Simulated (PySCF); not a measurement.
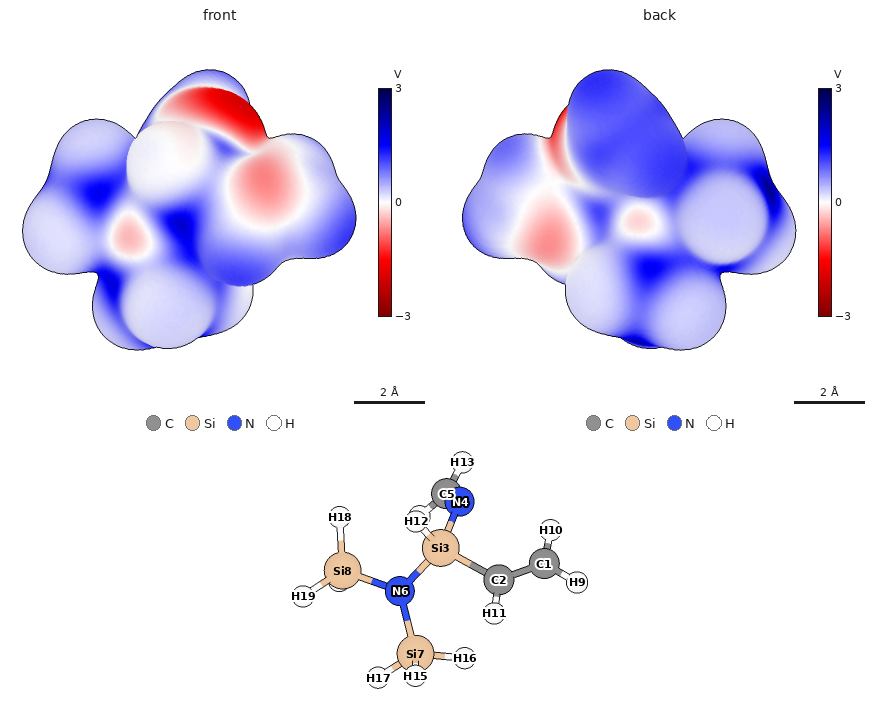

*C₃H₁₂N₂Si₃. The electrostatic potential painted on the density surface at 0.004 e/bohr³, seen from the front and from behind; the colour scale runs from red (negative) to blue (positive). The bare structure is drawn below in the same view.*

Geometry: GFN2-xTB.

Level of theory: PBE0/pcSseg-1, SCF density, gas phase, non-relativistic (PySCF).

```xyz
20

C     2.0578   -2.3459   -0.3504
C     0.9594   -1.9374    0.2614
Si    0.6233   -0.1636    0.7679
N     1.8624    0.7941    0.0248
C     1.7597    1.7814   -0.7288
N    -1.0041    0.2972    0.3127
Si   -2.0581   -0.8176   -0.5160
Si   -1.5652    1.8988    0.6977
H     2.2295   -3.3794   -0.6137
H     2.8372   -1.6514   -0.6156
H     0.2020   -2.6670    0.5170
H     0.8080    0.0486    2.2063
H     2.6588    2.2655   -1.1038
H     0.8044    2.2156   -1.0474
H    -2.4640   -1.8780    0.4129
H    -1.3519   -1.3835   -1.6679
H    -3.2309   -0.0661   -0.9596
H    -0.4835    2.6001    1.3870
H    -2.7450    1.8031    1.5598
H    -1.9051    2.5960   -0.5476
```

> Which sites attract a positive test charge, and which a negative one?

A positive charge is drawn to the negative regions and a negative charge to the positive ones. The most negative region (about −1.8 V) lies over N4, the most positive (about +2.2 V) over Si7 and Si8. N4 is a likely acceptor of a hydrogen bond.

> What dipole moment does the calculation give?

Its dipole moment is 1.21 D.

The PBE0/pcSseg-1 NMR shielding run behind this (20 atoms in its input) took 53 s (wall time) on one thread of Intel Xeon Platinum 8488C, with a peak memory of 1 GiB. The host was shared with other jobs.
